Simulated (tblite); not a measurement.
Run report: GeF4, geometry relaxation

System: GeF4, SMILES [F][Ge]([F])([F])[F].
Method: GFN1-xTB geometry optimisation, gas phase (tblite 0.8.0).

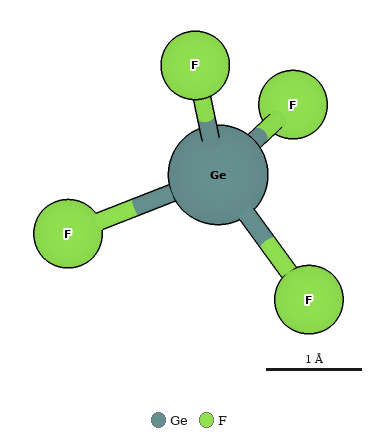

The input geometry (ball-and-stick view, seen at a tilt). Sticks mark near contacts. Bond lengths as drawn: F–Ge 1.72 to 1.75 Å.

Summary:

| quantity | value |
| --- | --- |
| outcome | converged |
| total energy | −606.7829 eV |
| hardware | 1 CPU thread, shared host |
| peak memory | 0.19 GiB |

The input:
```
{"job": {"kind": "relax", "xc": "GFN1-xTB", "basis": "xTB"}, "charge": 0, "multiplicity": 1}
Ge     0.020756     0.007491     0.004038
F     -0.943879    -1.123992    -0.914634
F     -0.971219     1.426234     0.247005
F      1.514601     0.401984    -0.822954
F      0.378264    -0.709432     1.529694
```

The first line tells a small driver script what to run in tblite; the rest is the geometry in Å.

Launch command:
```bash
OMP_NUM_THREADS=1 python <driver script> task.json out
```

The program's output:
```
step      E/eV     max force
  0    -606.57064    1.326
  1    -606.64805    1.121
  2    -606.75955    0.634
  3    -606.77750    0.194
  4    -606.77883    0.098
  5    -606.77942    0.091
  6    -606.78058    0.107
  7    -606.78179    0.110
  8    -606.78251    0.059
  9    -606.78267    0.022
 10    -606.78270    0.019
 11    -606.78272    0.022
 12    -606.78278    0.029
 13    -606.78284    0.034
 14    -606.78289    0.021
 15    -606.78290    0.005
```

Trajectory as extended XYZ (Å, eV, eV/Å), 16 frames, from step=0 to step=15:
```
5
Properties=species:S:1:pos:R:3:forces:R:3 step=0 energy=-606.57064
Ge    0.0208    0.0075    0.0040   -0.2090   0.0310  -0.1580
F    -0.9439   -1.1240   -0.9146    0.7500   0.7930   0.6020
F    -0.9712    1.4262    0.2470    0.7780  -0.9720  -0.1760
F     1.5146    0.4020   -0.8230   -1.1450  -0.2850   0.6030
F     0.3783   -0.7094    1.5297   -0.1730   0.4330  -0.8710
5
Properties=species:S:1:pos:R:3:forces:R:3 step=1 energy=-606.64805
Ge    0.0178    0.0079    0.0018   -0.1410   0.0190  -0.1030
F    -0.9332   -1.1127   -0.9060    0.6140   0.6380   0.4710
F    -0.9601    1.4123    0.2445    0.6420  -0.7810  -0.1470
F     1.4982    0.3979   -0.8143   -0.9740  -0.2380   0.5010
F     0.3758   -0.7032    1.5172   -0.1410   0.3620  -0.7210
5
Properties=species:S:1:pos:R:3:forces:R:3 step=2 energy=-606.75955
Ge    0.0065    0.0094   -0.0065    0.2120  -0.0970   0.2870
F    -0.8839   -1.0614   -0.8682   -0.2780  -0.4130  -0.3920
F    -0.9086    1.3497    0.2327   -0.2500   0.5050   0.0680
F     1.4201    0.3788   -0.7741    0.2440   0.0910  -0.1930
F     0.3645   -0.6742    1.4594    0.0710  -0.0850   0.2300
5
Properties=species:S:1:pos:R:3:forces:R:3 step=3 energy=-606.77750
Ge    0.0114    0.0081   -0.0016   -0.0100  -0.0270   0.0490
F    -0.8990   -1.0783   -0.8816    0.0850   0.0200  -0.0340
F    -0.9240    1.3704    0.2363    0.1020  -0.0120  -0.0180
F     1.4421    0.3845   -0.7861   -0.1850  -0.0260   0.0530
F     0.3680   -0.6823    1.4762    0.0080   0.0460  -0.0500
5
Properties=species:S:1:pos:R:3:forces:R:3 step=4 energy=-606.77883
Ge    0.0109    0.0078   -0.0011   -0.0220  -0.0310   0.0510
F    -0.8960   -1.0762   -0.8807    0.0420  -0.0300  -0.0720
F    -0.9207    1.3679    0.2356    0.0550   0.0520  -0.0050
F     1.4366    0.3834   -0.7839   -0.0970  -0.0040   0.0060
F     0.3677   -0.6806    1.4732    0.0230   0.0120   0.0200
5
Properties=species:S:1:pos:R:3:forces:R:3 step=5 energy=-606.77942
Ge    0.0104    0.0070    0.0000   -0.0420  -0.0270   0.0360
F    -0.8942   -1.0760   -0.8817    0.0290  -0.0410  -0.0760
F    -0.9185    1.3680    0.2353    0.0370   0.0680   0.0000
F     1.4329    0.3830   -0.7830   -0.0520   0.0060  -0.0160
F     0.3680   -0.6797    1.4725    0.0280  -0.0060   0.0560
5
Properties=species:S:1:pos:R:3:forces:R:3 step=6 energy=-606.78058
Ge    0.0082    0.0050    0.0032   -0.0770  -0.0160   0.0010
F    -0.8903   -1.0771   -0.8860    0.0160  -0.0420  -0.0630
F    -0.9137    1.3705    0.2347    0.0160   0.0700   0.0080
F     1.4250    0.3824   -0.7820    0.0140   0.0190  -0.0440
F     0.3694   -0.6785    1.4733    0.0300  -0.0300   0.0990
5
Properties=species:S:1:pos:R:3:forces:R:3 step=7 energy=-606.78179
Ge    0.0041    0.0021    0.0072   -0.0840  -0.0020  -0.0310
F    -0.8856   -1.0798   -0.8929    0.0110  -0.0270  -0.0300
F    -0.9080    1.3756    0.2343    0.0030   0.0450   0.0130
F     1.4162    0.3823   -0.7821    0.0520   0.0220  -0.0540
F     0.3719   -0.6779    1.4767    0.0180  -0.0380   0.1020
5
Properties=species:S:1:pos:R:3:forces:R:3 step=8 energy=-606.78251
Ge   -0.0001   -0.0001    0.0098   -0.0460   0.0070  -0.0330
F    -0.8823   -1.0827   -0.8989    0.0110  -0.0080   0.0010
F    -0.9040    1.3807    0.2344    0.0010   0.0100   0.0150
F     1.4109    0.3827   -0.7833    0.0370   0.0120  -0.0370
F     0.3741   -0.6783    1.4813   -0.0040  -0.0210   0.0550
5
Properties=species:S:1:pos:R:3:forces:R:3 step=9 energy=-606.78267
Ge   -0.0016   -0.0005    0.0098   -0.0080   0.0060  -0.0150
F    -0.8817   -1.0837   -0.9003    0.0110  -0.0030   0.0070
F    -0.9034    1.3822    0.2347    0.0040  -0.0020   0.0130
F     1.4108    0.3831   -0.7844    0.0090   0.0030  -0.0200
F     0.3745   -0.6788    1.4834   -0.0160  -0.0040   0.0140
5
Properties=species:S:1:pos:R:3:forces:R:3 step=10 energy=-606.78270
Ge   -0.0017   -0.0003    0.0094    0.0070   0.0030  -0.0030
F    -0.8817   -1.0839   -0.9001    0.0100  -0.0040   0.0050
F    -0.9036    1.3822    0.2350    0.0050  -0.0030   0.0120
F     1.4115    0.3832   -0.7849   -0.0030   0.0010  -0.0130
F     0.3741   -0.6790    1.4838   -0.0190   0.0030   0.0000
5
Properties=species:S:1:pos:R:3:forces:R:3 step=11 energy=-606.78272
Ge   -0.0016   -0.0001    0.0090    0.0150   0.0010   0.0050
F    -0.8816   -1.0840   -0.8998    0.0090  -0.0050   0.0020
F    -0.9037    1.3821    0.2354    0.0050  -0.0010   0.0110
F     1.4119    0.3833   -0.7855   -0.0090  -0.0010  -0.0090
F     0.3735   -0.6791    1.4841   -0.0190   0.0060  -0.0080
5
Properties=species:S:1:pos:R:3:forces:R:3 step=12 energy=-606.78278
Ge   -0.0013    0.0003    0.0084    0.0240  -0.0030   0.0170
F    -0.8807   -1.0844   -0.8994    0.0050  -0.0070  -0.0030
F    -0.9034    1.3820    0.2367    0.0040   0.0010   0.0080
F     1.4121    0.3835   -0.7871   -0.0160  -0.0020  -0.0030
F     0.3717   -0.6791    1.4845   -0.0170   0.0110  -0.0180
5
Properties=species:S:1:pos:R:3:forces:R:3 step=13 energy=-606.78284
Ge   -0.0008    0.0006    0.0081    0.0250  -0.0050   0.0220
F    -0.8789   -1.0853   -0.8991    0.0000  -0.0070  -0.0060
F    -0.9024    1.3821    0.2386    0.0020   0.0040   0.0040
F     1.4117    0.3837   -0.7895   -0.0170  -0.0030   0.0020
F     0.3690   -0.6788    1.4851   -0.0110   0.0120  -0.0220
5
Properties=species:S:1:pos:R:3:forces:R:3 step=14 energy=-606.78289
Ge   -0.0003    0.0007    0.0082    0.0140  -0.0040   0.0150
F    -0.8770   -1.0863   -0.8993   -0.0020  -0.0050  -0.0050
F    -0.9011    1.3824    0.2403    0.0000   0.0030   0.0010
F     1.4105    0.3839   -0.7915   -0.0090  -0.0020   0.0040
F     0.3665   -0.6784    1.4855   -0.0040   0.0070  -0.0140
5
Properties=species:S:1:pos:R:3:forces:R:3 step=15 energy=-606.78290
Ge   -0.0002    0.0005    0.0086    0.0030  -0.0010   0.0040
F    -0.8764   -1.0867   -0.8996   -0.0010  -0.0020  -0.0020
F    -0.9006    1.3827    0.2407    0.0000   0.0010   0.0000
F     1.4097    0.3839   -0.7920   -0.0020  -0.0010   0.0020
F     0.3659   -0.6781    1.4855    0.0000   0.0020  -0.0040
```

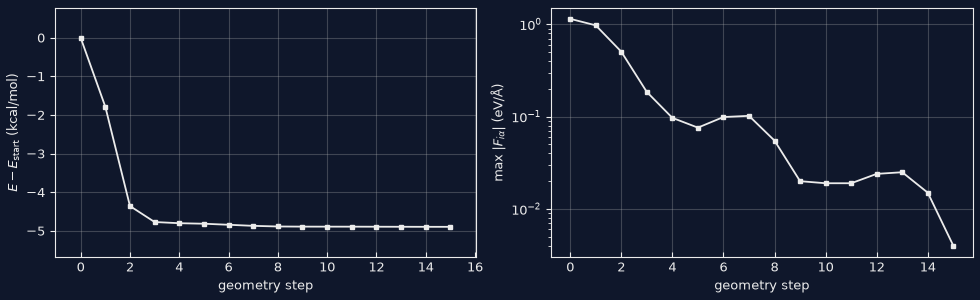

Progress of the relaxation, step by step (steps are counted from 0).

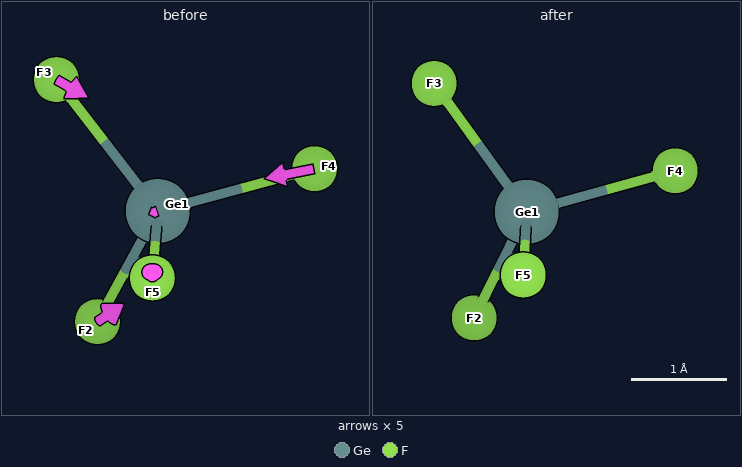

Before (left) and after (right) the relaxation, at one scale (ball-and-stick view, seen at a tilt). The pink arrows give the displacements, magnified 5 times. The largest move after the best rigid fit is that of F4, 0.11 Å. By element the largest moves are F 0.11 Å, Ge 0.02 Å. Among the contacts that change: Ge1–F2 1.748 → 1.666 Å, Ge1–F5 1.723 → 1.666 Å. Among the angles that change: F2–Ge1–F3 106.6° → 109.5°, F2–Ge1–F4 111.6° → 109.5°. The energy falls by 4.89 kcal/mol in 15 geometry steps. Largest force component: 1.1 eV/Å at the start, 0.004 eV/Å at the end. (Atoms are counted from 1 in the order of the input.)

The GFN1-xTB geometry optimisation behind this (5 atoms in its input) took 0.3 s (wall time) on one thread of Intel Xeon 6975P-C. The machine was shared with other jobs.
